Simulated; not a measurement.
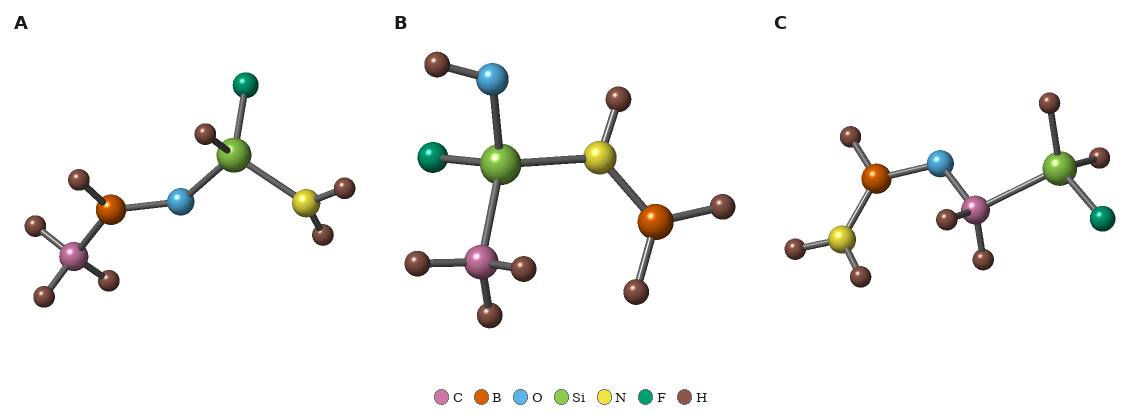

```sh
dft run in.yaml --threads 2 --pin off --events-out ev --progress --plain --max-ram 22528MiB --backend cuda --devices 0, --max-vram 18GiB
```

```yaml
crystal:
  periodic: [false, false, false]
  atoms:
    - {symbol: N, position_ang: [-0.457290, -2.349331, 0.191442]}
    - {symbol: B, position_ang: [-0.084647, -1.402863, 1.153059]}
    - {symbol: O, position_ang: [0.144161, -0.085184, 0.856862]}
    - {symbol: C, position_ang: [0.010092, 0.398575, -0.469732]}
    - {symbol: Si, position_ang: [0.396100, 2.234483, -0.381551]}
    - {symbol: F, position_ang: [0.257937, 2.849281, -1.857080]}
    - {symbol: H, position_ang: [-0.587260, -2.151714, -0.785597]}
    - {symbol: H, position_ang: [-0.619307, -3.309197, 0.435986]}
    - {symbol: H, position_ang: [0.048833, -1.725974, 2.296820]}
    - {symbol: H, position_ang: [0.703132, -0.111041, -1.152789]}
    - {symbol: H, position_ang: [-1.005991, 0.235728, -0.854139]}
    - {symbol: H, position_ang: [-0.571796, 2.928098, 0.500193]}
    - {symbol: H, position_ang: [1.786334, 2.454338, 0.081424]}
basis:
  gaussian: {orbitals: def2-TZVPP}
hamiltonian: {xc: pbe, dispersion: d4}
output: {forces: true, orbitals: {seedname: orbitals}}
```

> Which panel shows the molecule in this file?

C. The file holds CH7BFNOSi, `NBOC[SiH2]F`.

Cost: 3 timed runs behind this (inputs of 13 atoms) needed 2.1 to 35 s of wall time each, on 2 threads of AMD EPYC 7R13, plus one NVIDIA H100 GPU for 2 of the runs. The hosts and some GPUs were shared with other jobs. The program was a development build.
